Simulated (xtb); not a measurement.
Frequency calculation, with input and output: C₄H₆CrS₄ (charge +1) (part 1 of 2)

System: C₄H₆CrS₄, charge +1, multiplicity 4, SMILES CC1[S][Cr+]2([S]C(C)=[S]->2)<-[S]=1.
Method: GFN2-xTB (xtb 6.7.1 later snapshot).

The geometry was optimised with GFN2-xTB.

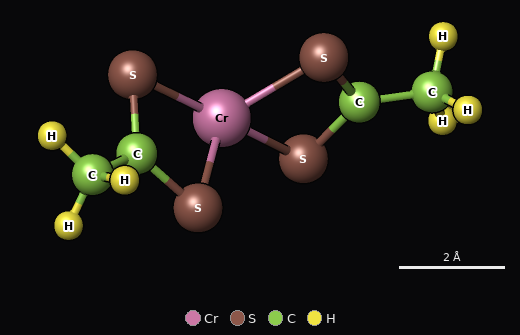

Figure 1. The input geometry (ball-and-stick view, seen at a tilt). Sticks mark near contacts. Bond lengths as drawn: Cr–S 2.31 to 2.37 Å, C–C 1.47 Å, C–H 1.09 Å and C–S 1.68 to 1.70 Å.

Input file (struc.tmol)
```
$coord
      0.006784116787      1.881978247515     -0.242187300132  cr
     -2.910083745617     -0.732533434950     -2.165493857992  s
     -5.021493641923      0.341945942251      0.016043774798  c
     -7.667223599967     -0.505463943815      0.082033011070  c
     -3.780529393143      2.421079316348      2.075542894460  s
     -8.757236525912      0.590955153693      1.436664286247  h
     -7.743908686104     -2.499181697079      0.618393977023  h
     -8.525404924943     -0.375904320711     -1.788342318040  h
      2.908023944142     -0.176859468004      2.284641090150  s
      5.023534546138      0.289146994329     -0.098662600967  c
      7.662933921664     -0.566256433244      0.054216242516  c
      3.794022037672      1.784581763052     -2.619897401920  s
      8.746124936299      0.098303553003     -1.561197237860  h
      7.723896486444     -2.630423176434      0.102838895702  h
      8.540522733940      0.078707093091      1.805368750422  h
$end
```

File .CHRG
```
1
```

File .UHF
```
3
```

File xtb.inp
```
$hess
   sccacc=10
$end
```

Command:
```bash
xtb struc.tmol --input xtb.inp --gfn 2 --hess > struc.out 2> xtb.err
```

The program's output
```
* xtb version 6.7.1
   ID    Z sym.   atoms
    1   24 cr     1
    2   16 s      2, 5, 9, 12
    3    6 c      3, 4, 10, 11
    4    1 h      6-8, 13-15

           -------------------------------------------------
          |                Calculation Setup                |
           -------------------------------------------------

          program call               : xtb struc.tmol --input xtb.inp --gfn 2 --hess
          coordinate file            : struc.tmol
          omp threads                :                     1

           -------------------------------------------------
          |                 G F N 2 - x T B                 |
           -------------------------------------------------

      * Hamiltonian:
        H0-scaling (s, p, d)           1.850000    2.230000    2.230000
        zeta-weighting                 0.500000
      * Dispersion:
        s8                             2.700000
        a1                             0.520000
        a2                             5.000000
        s9                             5.000000
      * Repulsion:
        kExp                           1.500000    1.000000
        rExp                           1.000000
      * Coulomb:
        alpha                          2.000000
        third order                    shell-resolved
        anisotropic                    true
        a3                             3.000000
        a5                             4.000000
        cn-shift                       1.200000
        cn-exp                         4.000000
        max-rad                        5.000000

          ...................................................
          :                      SETUP                      :
          :.................................................:
          :  # basis functions                  72          :
          :  # atomic orbitals                  67          :
          :  # shells                           29          :
          :  # electrons                        51          :
          :  max. iterations                   250          :
          :  Hamiltonian                  GFN2-xTB          :
          :  restarted?                      false          :
          :  GBSA solvation                  false          :
          :  PC potential                    false          :
          :  electronic temp.          300.0000000     K    :
          :  accuracy                    1.0000000          :
          :  -> integral cutoff          0.2500000E+02      :
          :  -> integral neglect         0.1000000E-07      :
          :  -> SCF convergence          0.1000000E-05 Eh   :
          :  -> wf. convergence          0.1000000E-03 e    :
          :  Broyden damping             0.4000000          :
          :  net charge                          1          :
          :  unpaired electrons                  3          :
          ...................................................

 iter      E             dE          RMSdq      gap      omega  full diag
   1    -19.2883502 -0.192884E+02  0.178E+01    0.44       0.0  T
   2    -16.9263721  0.236198E+01  0.236E+01    0.01       1.0  T
   3    -19.7536008 -0.282723E+01  0.153E+01    0.03       1.0  T
   4    -26.3323449 -0.657874E+01  0.532E+00    0.40       1.0  T
   5    -26.0674255  0.264919E+00  0.567E+00    0.29       1.0  T
   6    -26.3045566 -0.237131E+00  0.394E+00    0.38       1.0  T
   7    -20.9712578  0.533330E+01  0.164E+01    0.47       1.0  T
   8    -25.9256262 -0.495437E+01  0.459E+00    0.54       1.0  T
   9    -26.2839379 -0.358312E+00  0.259E+00    0.51       1.0  T
  10    -26.3637457 -0.798077E-01  0.181E+00    0.47       1.0  T
  11    -26.3991755 -0.354299E-01  0.107E+00    0.44       1.0  T
  12    -26.4018961 -0.272060E-02  0.662E-01    0.44       1.0  T
  13    -26.4028602 -0.964052E-03  0.510E-01    0.43       1.0  T
  14    -26.4000067  0.285350E-02  0.539E-01    0.42       1.0  T
  15    -26.3986643  0.134241E-02  0.533E-01    0.42       1.0  T
  16    -26.4006727 -0.200846E-02  0.372E-01    0.42       1.0  T
  17    -26.4019474 -0.127467E-02  0.258E-01    0.43       1.0  T
  18    -26.4029673 -0.101985E-02  0.114E-01    0.43       1.0  T
  19    -26.4031707 -0.203468E-03  0.315E-02    0.43       1.0  T
  20    -26.4031824 -0.116457E-04  0.621E-03    0.43       4.2  T
  21    -26.4031825 -0.840764E-07  0.123E-03    0.43      21.1  T
  22    -26.4031822  0.219403E-06  0.331E-03    0.43       7.8  T
  23    -26.4031824 -0.120564E-06  0.231E-03    0.43      11.2  T
  24    -26.4031825 -0.115615E-06  0.512E-04    0.43      50.4  T
  25    -26.4031825 -0.446787E-08  0.739E-05    0.43     349.3  T

   *** convergence criteria satisfied after 25 iterations ***

         #    Occupation            Energy/Eh            Energy/eV
      -------------------------------------------------------------
         1        2.0000           -0.9011650             -24.5219
       ...           ...                  ...                  ...
        21        2.0000           -0.5580219             -15.1845
        22        2.0000           -0.5551016             -15.1051
        23        2.0000           -0.5508293             -14.9888
        24        2.0000           -0.5423219             -14.7573
        25        1.0000           -0.5203778             -14.1602
        26        1.0000           -0.5111625             -13.9094
        27        0.9998           -0.5050792             -13.7439 (HOMO)
        28        0.0002           -0.4891959             -13.3117 (LUMO)
        29                         -0.4660643             -12.6823
        30                         -0.4509675             -12.2714
        31                         -0.4371057             -11.8943
        32                         -0.3509908              -9.5509
       ...                                ...                  ...
        67                          2.2168707              60.3241
      -------------------------------------------------------------
                  HL-Gap            0.0158833 Eh            0.4322 eV
             Fermi-level           -0.5142433 Eh          -13.9933 eV

 SCC (total)                   0 d,  0 h,  0 min,  0.029 sec
 SCC setup                      ...        0 min,  0.000 sec (  0.330%)
 Dispersion                     ...        0 min,  0.000 sec (  0.219%)
 classical contributions        ...        0 min,  0.000 sec (  0.044%)
 integral evaluation            ...        0 min,  0.003 sec (  9.338%)
 iterations                     ...        0 min,  0.021 sec ( 71.560%)
 molecular gradient             ...        0 min,  0.005 sec ( 17.542%)
 printout                       ...        0 min,  0.000 sec (  0.905%)

         :::::::::::::::::::::::::::::::::::::::::::::::::::::
         ::                     SUMMARY                     ::
         :::::::::::::::::::::::::::::::::::::::::::::::::::::
         :: total energy             -26.181554447006 Eh    ::
         :: gradient norm              0.000131831379 Eh/a0 ::
         :: HOMO-LUMO gap              0.432206656069 eV    ::
         ::.................................................::
         :: SCC energy               -26.403232727271 Eh    ::
         :: -> isotropic ES            0.054369803429 Eh    ::
         :: -> anisotropic ES         -0.003696450098 Eh    ::
         :: -> anisotropic XC          0.011520197318 Eh    ::
         :: -> dispersion             -0.018251137790 Eh    ::
         :: repulsion energy           0.221678280265 Eh    ::
         :: add. restraining           0.000000000000 Eh    ::
         :: total charge               1.000000000668 e     ::
         :::::::::::::::::::::::::::::::::::::::::::::::::::::

           -------------------------------------------------
          |                Numerical Hessian                |
           -------------------------------------------------
step length          :   0.00500
SCC accuracy         :  10.00000
Hessian scale factor :   1.00000
frozen atoms in %    :   0.00000    0
RMS gradient         :   0.00013
estimated CPU  time      0.02 min

writing file <hessian>, containing the non-mass-weighted Hessian matrix in atomic units (Eₕ/Bohr²).

 projected vibrational frequencies (cm⁻¹)
eigval :       -0.00    -0.00    -0.00    -0.00     0.00     0.00
eigval :      -52.87    25.71    29.97    33.26    51.74    69.04
eigval :      112.78   205.71   235.78   260.15   274.34   315.83
eigval :      318.30   367.32   381.53   386.62   386.93   631.09
eigval :      634.37   809.52   818.90   958.33   961.20  1090.32
eigval :     1091.21  1188.14  1206.56  1357.29  1358.48  1395.33
eigval :     1395.73  1414.33  1416.06  2965.64  2967.43  2997.92
eigval :     2999.54  3045.17  3046.17
           -------------------------------------------------
          |                Property Printout                |
           -------------------------------------------------

    * Orbital Energies and Occupations

         #    Occupation            Energy/Eh            Energy/eV
      -------------------------------------------------------------
         1        2.0000           -0.9011650             -24.5219
       ...           ...                  ...                  ...
        15        2.0000           -0.6106030             -16.6154
        16        2.0000           -0.6095221             -16.5859
        17        2.0000           -0.6082271             -16.5507
        18        2.0000           -0.5994798             -16.3127
        19        2.0000           -0.5982066             -16.2780
        20        2.0000           -0.5634635             -15.3326
        21        2.0000           -0.5580219             -15.1845
        22        2.0000           -0.5551015             -15.1051
        23        2.0000           -0.5508292             -14.9888
        24        2.0000           -0.5423217             -14.7573
        25        1.0000           -0.5203781             -14.1602
        26        1.0000           -0.5111627             -13.9094
        27        0.9998           -0.5050794             -13.7439 (HOMO)
        28        0.0002           -0.4891961             -13.3117 (LUMO)
        29                         -0.4660644             -12.6823
        30                         -0.4509675             -12.2714
        31                         -0.4371058             -11.8943
        32                         -0.3509908              -9.5509
        33                         -0.3507018              -9.5431
        34                         -0.2912180              -7.9244
        35                         -0.2879615              -7.8358
        36                         -0.1865374              -5.0759
        37                         -0.1771232              -4.8198
        38                         -0.1687618              -4.5922
       ...                                ...                  ...
        67                          2.2168707              60.3241
      -------------------------------------------------------------
                  HL-Gap            0.0158833 Eh            0.4322 eV
             Fermi-level           -0.5142434 Eh          -13.9933 eV
```

The xtb run behind this (15 atoms in its input) took 1.2 s of wall time on one thread of Arm Neoverse V1. The host was shared with other jobs.
